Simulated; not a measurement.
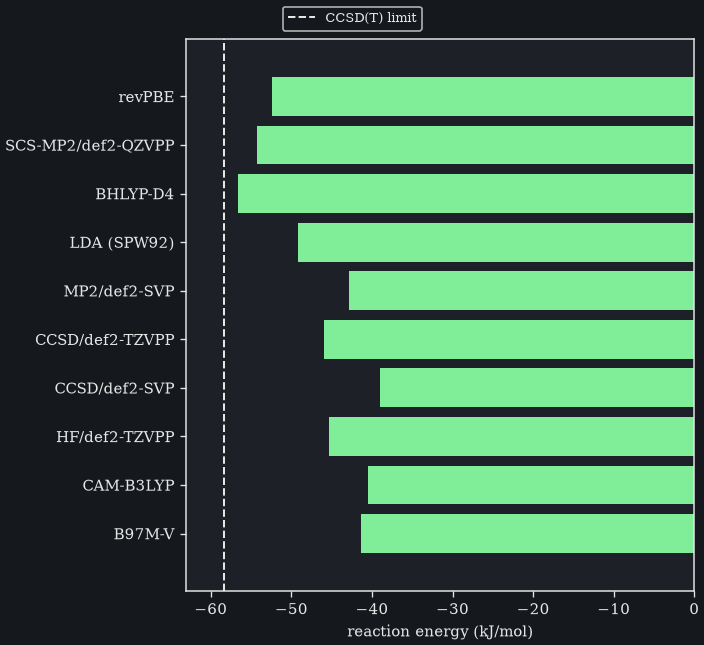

Electronic reaction energy of GeH₃OI ([OH][GeH2][I]) + HI (I) → GeH₂I₂ ([I][GeH2][I]) + H₂O (O) (SMILES in brackets) at several levels (functionals in def2-TZVPP unless a basis is named), isolated molecules at PBE0-D4 triple-zeta geometries, minima by their frequencies, no zero-point or thermal terms. The line is frozen-core CCSD(T) at the basis limit (MP2 extrapolated from triple and quadruple zeta, plus CCSD(T) less MP2 in a smaller set). No dispersion term is added to revPBE and CAM-B3LYP. The distance of SCS-MP2/def2-QZVPP, MP2/def2-SVP, CCSD/def2-TZVPP and CCSD/def2-SVP to the limit includes basis error. Core potentials past Kr. The limit lies 11.8 kJ/mol from CCSD(T)/def2-TZVPP, so the line itself is uncertain by a part of that.

### What do zero-point energy and temperature add?

Zero-point change 7.9 kJ/mol; at 298.15 K and 1 bar the CCSD(T) limit plus thermal terms gives an enthalpy of reaction of −49.1 and a free energy of −48.9 kJ/mol (harmonic PBE0-D4 modes, ideal gas).

### Give the values.

```csv
level,kJ/mol,less CCSD(T) limit
revPBE,−52.4,6.0
SCS-MP2/def2-QZVPP,−54.3,4.1
BHLYP-D4,−56.7,1.7
LDA (SPW92),−49.2,9.2
MP2/def2-SVP,−42.8,15.5
CCSD/def2-TZVPP,−46.0,12.4
CCSD/def2-SVP,−39.0,19.4
HF/def2-TZVPP,−45.3,13.1
CAM-B3LYP,−40.5,17.9
B97M-V,−41.3,17.1
CCSD(T) limit,−58.4,0.0
```

Caveats: no scalar relativity up to krypton; outer-core shells are correlated without core-valence functions, which makes the correlated values less sure; spin-orbit coupling is left out, and with I it can shift these values.
